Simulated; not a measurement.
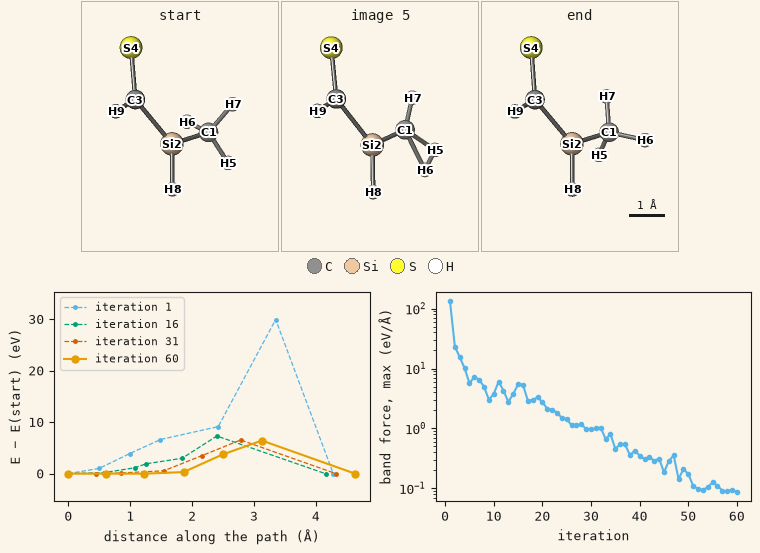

A nudged-elastic-band calculation for C2H5SSi (charge +1). Images are numbered from 0 (start) to 6 (end). The plot follows the band through its iterations. A ball-and-stick model, seen from a free direction.

Theory: RHF/STO-3G. Set-up: 5 movable images; climbing image from the first iteration; force threshold 0.05 eV/Å; iteration limit 60; optimiser FIRE; starting path through a guess of the saddle point.

**Did the band converge, and can the barrier be trusted?**

The result isn't final. The band hadn't converged when the run stopped after 60 iterations. The largest component of the band force went from 130 to 0.087 eV/Å. The barrier read from it is provisional, though the highest image hardly moved in the last two iterations. The first iteration put the highest image at 29.93 eV. The two ends have nearly the same energy, and the highest point, image 5, lies 6.42 eV above the start.

Limits of the set-up: STO-3G is a minimal basis, so the numbers are rough.

Cost: 61 s on 1 thread of AMD EPYC 9R45 96-Core Processor (Zen 5), with other jobs on the host, peak memory 0.1 GiB.
